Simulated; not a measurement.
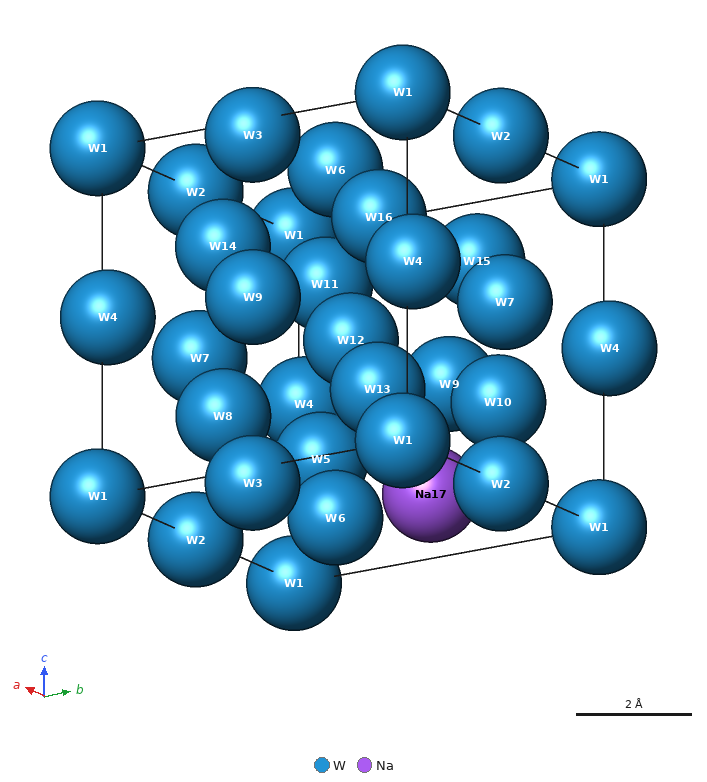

Figure 1. The input geometry (spheres-only view of the cell of the calculation, seen at an oblique angle; atoms are numbered from 1 in the order of the input). An atom can appear more than once, as a periodic image.

**Run report: NaW₁₆, molecular dynamics (part 1 of 3)**

System: NaW₁₆ (defect cell, 17 atoms in the cell).
Method: DFT PBE, scalar-relativistic, plane waves, PAW, PAW set soft_1, no spin polarisation.

It belongs to a series of runs on one base structure; here: dynamics from the start. Figures and captions count atoms from 1; the log counts them from 0 in places.

Input
```yaml
accuracy: low
crystal:
  lattice:
    - [6.32, 0.0, 0.0]
    - [0.0, 6.32, 0.0]
    - [0.0, 0.0, 6.32]
  atoms:
    - { symbol: W, position: [-0.00064656, -0.01554405, 0.00177588] }
    - { symbol: W, position: [0.50058698, -0.01494863, 0.00183687] }
    - { symbol: W, position: [-0.04223328, 0.46579113, -0.02639097] }
    - { symbol: W, position: [-0.01597761, 0.00826394, 0.51593494] }
    - { symbol: W, position: [0.2501813, 0.23376878, 0.25444225] }
    - { symbol: W, position: [0.54103964, 0.46874534, -0.02303943] }
    - { symbol: W, position: [0.51660282, 0.00839687, 0.5158925] }
    - { symbol: W, position: [0.75055459, 0.23653117, 0.25408463] }
    - { symbol: W, position: [-0.00051523, 0.4938717, 0.49241723] }
    - { symbol: W, position: [0.25139953, 0.81623851, 0.32504287] }
    - { symbol: W, position: [0.24974112, 0.24783881, 0.75536032] }
    - { symbol: W, position: [0.50083688, 0.49383256, 0.49284312] }
    - { symbol: W, position: [0.74981319, 0.74180508, 0.24950068] }
    - { symbol: W, position: [0.74907828, 0.23424569, 0.7419455] }
    - { symbol: W, position: [0.25028039, 0.74703476, 0.74172203] }
    - { symbol: W, position: [0.75029597, 0.74633386, 0.74426871] }
    - { symbol: Na, position: [0.24689821, 0.59127166, 0.09834696] }
basis:
  ecutwfc: 420.0
kpoints:
  mp_grid: { grid: [2, 2, 2] }
hamiltonian:
  xc: pbe
  pseudopotentials: { kind: paw, paw: { folder: soft_1 } }
scf:
  occupations: { method: fermi_dirac, width: 0.05 }
  lower_state_search: "off"
md:
  timestep: 3.0
  n_steps: 210
  ensemble: nvt_langevin
  temperature: 1200.0
  initial_velocities: maxwell_boltzmann
  seed: 644506
  friction: 0.01
```

Machine: 2 threads of Arm Neoverse V1, 24 GiB of memory available, shared host.

Run as:
```bash
dft run input.yaml --threads 2 --pin off --max-ram 5120MiB --backend cpu --events-out ev --progress --plain --runs-dir out
```

Log
```
Warning: md: disabling space-group detection — thermal motion breaks the input geometry's symmetry, so no spatial operation reduces the k-mesh or symmetrises the density; time reversal is kept, so that k and −k are solved as one point where they differ and the mesh holds both, and exact exchange and, on two spinor components, a DFT+U term hold to it where the run has them: on two components no moment then forms, and a state that bears one, which a typed moment (crystal.atoms[].spin; refused beside efield: under a hybrid functional) reaches, can lie lower, under hf by electronvolts; crystal.symmetry.detect: false (a key that needs symmetry detection or time reversal refuses this as the deck is read) with time_reversal: false beside it drops time reversal too
Engine: dft, aarch64-unknown-linux-gnu
Pseudopotentials: kind: paw
Pseudopotential: W, paw, valence charge 14, recommended cutoff 420 eV (normal), [file]
Pseudopotential: Na, paw, valence charge 9, recommended cutoff 420 eV (normal), [file]
Functional definition: PBE
  parameter kappa = 0.804
  parameter beta = 0.06672455060314922
  exchange = pbe_x(kappa = kappa, mu = beta*pi^2/3)
  correlation = pbe_c(beta = beta)
Crystal: 17 atoms, lattice volume = 252.436 Å³
Basis set: ecut = 420 eV, 4945 PW (Γ), exchange–correlation on 90×90×90 points (8 copies of the dense FFT grid, shifted against one another)
Bands: 140, of which v1, the nominal top of the filled ones, is band 117 counted from 1 (116 counted from 0)
Symmetry: 1 space group operations
k-points: 8
Non-local potential: W, projectors of the file, l = 0: 3, l = 1: 2, l = 2: 2, l = 3: 1
Non-local potential: Na, projectors of the file, l = 0: 3, l = 1: 2, l = 2: 1
PAW form: soft (Blöchl's): semilocal exchange-correlation on the pseudo side does not see the compensation charge
PAW one-centre angular grid: W, 590 points (default); XC on 64 Gauss nodes
PAW one-centre angular grid: Na, 110 points (default); XC on 64 Gauss nodes
Initial density: superposition of atomic densities (chi_scale 0.1, normalization cell, long waves kept (reshape's long-wave potential 0.02 eV rms))
Initial wavefunctions: pseudopotential atomic-orbital guess
Functional: x = pbe(κ = 0.804, μ = 0.2195149727645171), c = pbe(β = 0.06672455060314922)
SCF iter   1: F=—  HF=-167653.388618 eV  |F-HF|=—  |Δ(HF+E_count)|=         —  Δρ=7.75e-2  dr2=3.40e1  ethr=3.10e-3  ⟨swp⟩=5.6  Hψ=3773  notcnv=0  defer=17
preconditioner: auto → Resta (q_TF=auto, 2.692 Å⁻¹)  ε∞=18.5  [insulator: Δε(μ)=0.131 eV  Ē_g=5.498 eV  σ=0.050 eV  W_gap=0.52  n_scr=80 (ndim 8)  ℏωp=23.0 eV  f_vac=0.000  D(μ)=6.74/eV (n_scr^D=32)  ε∞_Penn≈18.5]
SCF iter   2: F=—  HF=-167649.066601 eV  |F-HF|=—  |Δ(HF+E_count)|=    4.32e0  Δρ=4.25e-2  dr2=9.39e0  ethr=3.10e-3  ⟨swp⟩=2.0  Hψ=2197  notcnv=0  defer=83
preconditioner: auto → Kerker (q_TF=auto, 2.692 Å⁻¹)  [metal: Δε(μ)=0.037 eV  Ē_g=5.405 eV  σ=0.050 eV  W_gap=0.18  n_scr=80 (ndim 8)  ℏωp=23.0 eV  f_vac=0.000  D(μ)=8.92/eV (n_scr^D=80)]
SCF iter   3: F=—  HF=-167647.409284 eV  |F-HF|=—  |Δ(HF+E_count)|=    1.66e0  Δρ=5.71e-3  dr2=6.82e-2  ethr=3.10e-3  ⟨swp⟩=3.0  Hψ=1546  notcnv=0  defer=83
SCF iter   4: F=—  HF=-167647.401325 eV  |F-HF|=—  |Δ(HF+E_count)|=   7.96e-3  Δρ=1.56e-3  dr2=4.87e-3  ethr=2.93e-5  ⟨swp⟩=2.2  Hψ=2198  notcnv=0  defer=80
SCF iter   5: F=—  HF=-167647.400278 eV  |F-HF|=—  |Δ(HF+E_count)|=   1.05e-3  Δρ=3.57e-4  dr2=6.61e-4  ethr=2.09e-6  ⟨swp⟩=2.0  Hψ=1836  notcnv=0  defer=80
SCF iter   6: F=—  HF=-167647.400099 eV  |F-HF|=—  |Δ(HF+E_count)|=   1.79e-4  Δρ=1.14e-4  dr2=3.58e-5  ethr=2.84e-7  ⟨swp⟩=2.0  Hψ=1841  notcnv=0  defer=80
SCF iter   7: F=—  HF=-167647.400077 eV  |F-HF|=—  |Δ(HF+E_count)|=   2.20e-5  Δρ=2.32e-5  dr2=2.11e-6  ethr=1.53e-8  ⟨swp⟩=2.0  Hψ=1839  notcnv=0  defer=80
SCF iter   8: F=—  HF=-167647.399825 eV  |F-HF|=—  |Δ(HF+E_count)|=   2.52e-4  Δρ=3.79e-6  dr2=4.02e-8  ethr=9.08e-10  ⟨swp⟩=2.0  Hψ=1846  notcnv=0  defer=80
SCF iter   9: F=-167647.399825 eV  HF=-167647.399825 eV  |F-HF|=4.37e-10  |Δ(HF+E_count)|=   6.29e-9  Δρ=7.17e-7  dr2=1.26e-9  ethr=7.30e-12  ⟨swp⟩=4.0  Hψ=3833  notcnv=0
SCF 1 converged in 9 iterations: F = -167647.399825 eV  dr2 = 1.26e-9
  greatest PAW one-centre occupation: 1.007 electrons in one spin orbital (limit 2), on the Na atom at site 16 (counted from 0), in its partial waves of l = 1
md step     0: t =     0.00 fs  T =  1129.4 K  F+E_penalty+E_count = -167647.39982525 eV  E_kin = 2.481792 eV  (9 SCF iters)
Initial density: handed on by an earlier stage of this run
Initial wavefunctions: those handed on with the density
iter 1 solved again at ethr=6.46e-5 eV; its pass at ethr=3.10e-3 eV (dr2=1.51e-1 eV) is discarded
SCF iter   1: F=—  HF=-167647.383884 eV  |F-HF|=—  |Δ(HF+E_count)|=         —  Δρ=5.08e-3  dr2=1.51e-1  ethr=6.46e-5  ⟨swp⟩=2.0  Hψ=4736  notcnv=0
preconditioner: auto → Kerker (q_TF=auto, 2.692 Å⁻¹)  [metal: Δε(μ)=0.046 eV  Ē_g=5.296 eV  σ=0.050 eV  W_gap=0.22  n_scr=80 (ndim 8)  ℏωp=23.0 eV  f_vac=0.000  D(μ)=6.93/eV (n_scr^D=56)]
SCF iter   2: F=—  HF=-167647.372251 eV  |F-HF|=—  |Δ(HF+E_count)|=   1.16e-2  Δρ=2.86e-3  dr2=4.97e-2  ethr=6.46e-5  ⟨swp⟩=1.4  Hψ=1123  notcnv=0
SCF iter   3: F=—  HF=-167647.366509 eV  |F-HF|=—  |Δ(HF+E_count)|=   5.74e-3  Δρ=2.98e-4  dr2=3.71e-4  ethr=2.13e-5  ⟨swp⟩=2.4  Hψ=1633  notcnv=0
SCF iter   4: F=—  HF=-167647.366424 eV  |F-HF|=—  |Δ(HF+E_count)|=   8.49e-5  Δρ=6.73e-5  dr2=2.57e-5  ethr=1.59e-7  ⟨swp⟩=2.1  Hψ=1631  notcnv=0
SCF iter   5: F=—  HF=-167647.366394 eV  |F-HF|=—  |Δ(HF+E_count)|=   3.05e-5  Δρ=2.44e-5  dr2=1.43e-6  ethr=1.10e-8  ⟨swp⟩=2.0  Hψ=1924  notcnv=0
SCF iter   6: F=—  HF=-167647.366142 eV  |F-HF|=—  |Δ(HF+E_count)|=   2.52e-4  Δρ=6.59e-6  dr2=8.79e-8  ethr=6.12e-10  ⟨swp⟩=2.2  Hψ=1939  notcnv=0
SCF iter   7: F=-167647.366142 eV  HF=-167647.366142 eV  |F-HF|=3.00e-9  |Δ(HF+E_count)|=   7.19e-9  Δρ=1.22e-6  dr2=5.17e-9  ethr=7.30e-12  ⟨swp⟩=4.6  Hψ=3885  notcnv=0
SCF 2 converged in 7 iterations: F = -167647.366142 eV  dr2 = 5.17e-9
md step     1: t =     3.00 fs  T =  1055.8 K  F+E_penalty+E_count = -167647.36614220 eV  E_kin = 2.320004 eV  (7 SCF iters)
[... from here on the SCF iterations and repeated set-up lines of each step are left out, up to the last step ...]
md step     2: t =     6.00 fs  T =  1086.7 K  F+E_penalty+E_count = -167647.27436372 eV  E_kin = 2.388014 eV  (7 SCF iters)
md step     3: t =     9.00 fs  T =  1124.5 K  F+E_penalty+E_count = -167647.13924876 eV  E_kin = 2.471032 eV  (7 SCF iters)
md step     4: t =    12.00 fs  T =   943.7 K  F+E_penalty+E_count = -167646.98215996 eV  E_kin = 2.073720 eV  (7 SCF iters)
md step     5: t =    15.00 fs  T =   884.0 K  F+E_penalty+E_count = -167646.82104791 eV  E_kin = 1.942440 eV  (5 SCF iters)
md step     6: t =    18.00 fs  T =   854.7 K  F+E_penalty+E_count = -167646.65260239 eV  E_kin = 1.878048 eV  (5 SCF iters)
md step     7: t =    21.00 fs  T =   767.7 K  F+E_penalty+E_count = -167646.48766254 eV  E_kin = 1.686860 eV  (5 SCF iters)
md step     8: t =    24.00 fs  T =   713.8 K  F+E_penalty+E_count = -167646.35232450 eV  E_kin = 1.568625 eV  (6 SCF iters)
md step     9: t =    27.00 fs  T =   615.3 K  F+E_penalty+E_count = -167646.24540453 eV  E_kin = 1.352094 eV  (6 SCF iters)
md step    10: t =    30.00 fs  T =   710.6 K  F+E_penalty+E_count = -167646.14705188 eV  E_kin = 1.561501 eV  (6 SCF iters)
md step    11: t =    33.00 fs  T =   646.0 K  F+E_penalty+E_count = -167646.03505341 eV  E_kin = 1.419612 eV  (5 SCF iters)
md step    12: t =    36.00 fs  T =   640.8 K  F+E_penalty+E_count = -167645.93357267 eV  E_kin = 1.408129 eV  (6 SCF iters)
md step    13: t =    39.00 fs  T =   589.6 K  F+E_penalty+E_count = -167645.84911402 eV  E_kin = 1.295652 eV  (6 SCF iters)
md step    14: t =    42.00 fs  T =   627.8 K  F+E_penalty+E_count = -167645.78724864 eV  E_kin = 1.379613 eV  (6 SCF iters)
md step    15: t =    45.00 fs  T =   656.9 K  F+E_penalty+E_count = -167645.75164376 eV  E_kin = 1.443410 eV  (5 SCF iters)
md step    16: t =    48.00 fs  T =   745.7 K  F+E_penalty+E_count = -167645.71154199 eV  E_kin = 1.638560 eV  (5 SCF iters)
md step    17: t =    51.00 fs  T =   808.7 K  F+E_penalty+E_count = -167645.65062803 eV  E_kin = 1.777133 eV  (5 SCF iters)
md step    18: t =    54.00 fs  T =   805.1 K  F+E_penalty+E_count = -167645.58095043 eV  E_kin = 1.769201 eV  (6 SCF iters)
md step    19: t =    57.00 fs  T =   715.5 K  F+E_penalty+E_count = -167645.50374197 eV  E_kin = 1.572334 eV  (6 SCF iters)
md step    20: t =    60.00 fs  T =   741.7 K  F+E_penalty+E_count = -167645.42398472 eV  E_kin = 1.629762 eV  (7 SCF iters)
md step    21: t =    63.00 fs  T =   918.3 K  F+E_penalty+E_count = -167645.34568101 eV  E_kin = 2.017850 eV  (6 SCF iters)
md step    22: t =    66.00 fs  T =   893.4 K  F+E_penalty+E_count = -167645.26097944 eV  E_kin = 1.963261 eV  (6 SCF iters)
md step    23: t =    69.00 fs  T =   834.5 K  F+E_penalty+E_count = -167645.20289412 eV  E_kin = 1.833715 eV  (6 SCF iters)
md step    24: t =    72.00 fs  T =   898.8 K  F+E_penalty+E_count = -167645.21032541 eV  E_kin = 1.975071 eV  (6 SCF iters)
md step    25: t =    75.00 fs  T =   955.6 K  F+E_penalty+E_count = -167645.23750409 eV  E_kin = 2.099772 eV  (5 SCF iters)
md step    26: t =    78.00 fs  T =   994.1 K  F+E_penalty+E_count = -167645.26533086 eV  E_kin = 2.184385 eV  (5 SCF iters)
md step    27: t =    81.00 fs  T =   966.2 K  F+E_penalty+E_count = -167645.30684824 eV  E_kin = 2.123193 eV  (6 SCF iters)
md step    28: t =    84.00 fs  T =   972.3 K  F+E_penalty+E_count = -167645.34974443 eV  E_kin = 2.136475 eV  (6 SCF iters)
md step    29: t =    87.00 fs  T =   948.7 K  F+E_penalty+E_count = -167645.37539507 eV  E_kin = 2.084754 eV  (5 SCF iters)
md step    30: t =    90.00 fs  T =   949.2 K  F+E_penalty+E_count = -167645.37799025 eV  E_kin = 2.085713 eV  (7 SCF iters)
md step    31: t =    93.00 fs  T =   889.5 K  F+E_penalty+E_count = -167645.34590184 eV  E_kin = 1.954663 eV  (6 SCF iters)
md step    32: t =    96.00 fs  T =   907.4 K  F+E_penalty+E_count = -167645.26922987 eV  E_kin = 1.993893 eV  (6 SCF iters)
md step    33: t =    99.00 fs  T =   796.6 K  F+E_penalty+E_count = -167645.16244699 eV  E_kin = 1.750494 eV  (5 SCF iters)
md step    34: t =   102.00 fs  T =   826.6 K  F+E_penalty+E_count = -167645.02610056 eV  E_kin = 1.816340 eV  (6 SCF iters)
md step    35: t =   105.00 fs  T =   655.0 K  F+E_penalty+E_count = -167644.87186959 eV  E_kin = 1.439261 eV  (5 SCF iters)
md step    36: t =   108.00 fs  T =   561.0 K  F+E_penalty+E_count = -167644.74847413 eV  E_kin = 1.232721 eV  (6 SCF iters)
md step    37: t =   111.00 fs  T =   562.8 K  F+E_penalty+E_count = -167644.67183016 eV  E_kin = 1.236621 eV  (6 SCF iters)
md step    38: t =   114.00 fs  T =   581.5 K  F+E_penalty+E_count = -167644.63047560 eV  E_kin = 1.277818 eV  (6 SCF iters)
md step    39: t =   117.00 fs  T =   533.4 K  F+E_penalty+E_count = -167644.64058994 eV  E_kin = 1.172081 eV  (5 SCF iters)
md step    40: t =   120.00 fs  T =   628.1 K  F+E_penalty+E_count = -167644.73195207 eV  E_kin = 1.380286 eV  (6 SCF iters)
md step    41: t =   123.00 fs  T =   709.9 K  F+E_penalty+E_count = -167644.89049596 eV  E_kin = 1.559980 eV  (6 SCF iters)
md step    42: t =   126.00 fs  T =   793.1 K  F+E_penalty+E_count = -167645.07056382 eV  E_kin = 1.742754 eV  (6 SCF iters)
md step    43: t =   129.00 fs  T =   961.6 K  F+E_penalty+E_count = -167645.22682810 eV  E_kin = 2.113063 eV  (6 SCF iters)
md step    44: t =   132.00 fs  T =  1076.0 K  F+E_penalty+E_count = -167645.35847110 eV  E_kin = 2.364346 eV  (6 SCF iters)
md step    45: t =   135.00 fs  T =  1090.5 K  F+E_penalty+E_count = -167645.46746694 eV  E_kin = 2.396233 eV  (6 SCF iters)
md step    46: t =   138.00 fs  T =  1131.0 K  F+E_penalty+E_count = -167645.55684512 eV  E_kin = 2.485179 eV  (5 SCF iters)
md step    47: t =   141.00 fs  T =   995.4 K  F+E_penalty+E_count = -167645.61048867 eV  E_kin = 2.187415 eV  (6 SCF iters)
md step    48: t =   144.00 fs  T =   986.9 K  F+E_penalty+E_count = -167645.62517783 eV  E_kin = 2.168553 eV  (6 SCF iters)
md step    49: t =   147.00 fs  T =  1127.3 K  F+E_penalty+E_count = -167645.61626495 eV  E_kin = 2.477237 eV  (6 SCF iters)
md step    50: t =   150.00 fs  T =  1172.9 K  F+E_penalty+E_count = -167645.59614893 eV  E_kin = 2.577254 eV  (7 SCF iters)
md step    51: t =   153.00 fs  T =  1170.8 K  F+E_penalty+E_count = -167645.59237425 eV  E_kin = 2.572813 eV  (6 SCF iters)
md step    52: t =   156.00 fs  T =  1213.8 K  F+E_penalty+E_count = -167645.59587303 eV  E_kin = 2.667182 eV  (5 SCF iters)
md step    53: t =   159.00 fs  T =  1028.3 K  F+E_penalty+E_count = -167645.57102431 eV  E_kin = 2.259545 eV  (6 SCF iters)
md step    54: t =   162.00 fs  T =  1121.4 K  F+E_penalty+E_count = -167645.49647929 eV  E_kin = 2.464093 eV  (6 SCF iters)
md step    55: t =   165.00 fs  T =  1120.7 K  F+E_penalty+E_count = -167645.35672435 eV  E_kin = 2.462546 eV  (6 SCF iters)
md step    56: t =   168.00 fs  T =  1134.1 K  F+E_penalty+E_count = -167645.16366554 eV  E_kin = 2.492202 eV  (6 SCF iters)
md step    57: t =   171.00 fs  T =  1060.6 K  F+E_penalty+E_count = -167644.94707025 eV  E_kin = 2.330652 eV  (6 SCF iters)
md step    58: t =   174.00 fs  T =  1068.6 K  F+E_penalty+E_count = -167644.75115501 eV  E_kin = 2.348228 eV  (6 SCF iters)
md step    59: t =   177.00 fs  T =  1029.9 K  F+E_penalty+E_count = -167644.63009196 eV  E_kin = 2.263137 eV  (5 SCF iters)
md step    60: t =   180.00 fs  T =   954.2 K  F+E_penalty+E_count = -167644.58762255 eV  E_kin = 2.096711 eV  (7 SCF iters)
md step    61: t =   183.00 fs  T =   852.8 K  F+E_penalty+E_count = -167644.60267013 eV  E_kin = 1.873862 eV  (6 SCF iters)
md step    62: t =   186.00 fs  T =   844.3 K  F+E_penalty+E_count = -167644.68509308 eV  E_kin = 1.855354 eV  (6 SCF iters)
md step    63: t =   189.00 fs  T =   846.7 K  F+E_penalty+E_count = -167644.79220217 eV  E_kin = 1.860486 eV  (6 SCF iters)
md step    64: t =   192.00 fs  T =  1015.1 K  F+E_penalty+E_count = -167644.89130499 eV  E_kin = 2.230551 eV  (5 SCF iters)
md step    65: t =   195.00 fs  T =  1040.2 K  F+E_penalty+E_count = -167644.94663899 eV  E_kin = 2.285750 eV  (5 SCF iters)
md step    66: t =   198.00 fs  T =  1000.9 K  F+E_penalty+E_count = -167644.94466461 eV  E_kin = 2.199413 eV  (6 SCF iters)
md step    67: t =   201.00 fs  T =  1029.4 K  F+E_penalty+E_count = -167644.92991171 eV  E_kin = 2.261943 eV  (6 SCF iters)
md step    68: t =   204.00 fs  T =  1032.0 K  F+E_penalty+E_count = -167644.92641092 eV  E_kin = 2.267784 eV  (6 SCF iters)
md step    69: t =   207.00 fs  T =  1035.1 K  F+E_penalty+E_count = -167644.94191797 eV  E_kin = 2.274539 eV  (6 SCF iters)
md step    70: t =   210.00 fs  T =   930.2 K  F+E_penalty+E_count = -167644.98170284 eV  E_kin = 2.043951 eV  (7 SCF iters)
md step    71: t =   213.00 fs  T =  1042.4 K  F+E_penalty+E_count = -167645.03491599 eV  E_kin = 2.290570 eV  (5 SCF iters)
md step    72: t =   216.00 fs  T =   994.5 K  F+E_penalty+E_count = -167645.08009825 eV  E_kin = 2.185420 eV  (5 SCF iters)
md step    73: t =   219.00 fs  T =   993.2 K  F+E_penalty+E_count = -167645.12692827 eV  E_kin = 2.182554 eV  (6 SCF iters)
md step    74: t =   222.00 fs  T =  1010.1 K  F+E_penalty+E_count = -167645.17451377 eV  E_kin = 2.219594 eV  (6 SCF iters)
md step    75: t =   225.00 fs  T =  1149.0 K  F+E_penalty+E_count = -167645.18258893 eV  E_kin = 2.524804 eV  (6 SCF iters)
md step    76: t =   228.00 fs  T =  1201.7 K  F+E_penalty+E_count = -167645.13542746 eV  E_kin = 2.640558 eV  (6 SCF iters)
md step    77: t =   231.00 fs  T =  1222.6 K  F+E_penalty+E_count = -167645.03666206 eV  E_kin = 2.686497 eV  (5 SCF iters)
md step    78: t =   234.00 fs  T =  1109.7 K  F+E_penalty+E_count = -167644.93299603 eV  E_kin = 2.438443 eV  (6 SCF iters)
md step    79: t =   237.00 fs  T =  1205.9 K  F+E_penalty+E_count = -167644.84726513 eV  E_kin = 2.649867 eV  (5 SCF iters)
md step    80: t =   240.00 fs  T =  1198.2 K  F+E_penalty+E_count = -167644.78642102 eV  E_kin = 2.632930 eV  (7 SCF iters)
md step    81: t =   243.00 fs  T =  1273.4 K  F+E_penalty+E_count = -167644.72467554 eV  E_kin = 2.798121 eV  (6 SCF iters)
```

The PBE dynamics run behind this (17 atoms in its input) took 26 min of wall time on 2 threads of Arm Neoverse V1. The machine was shared, so the time is rough. The program was a development build.
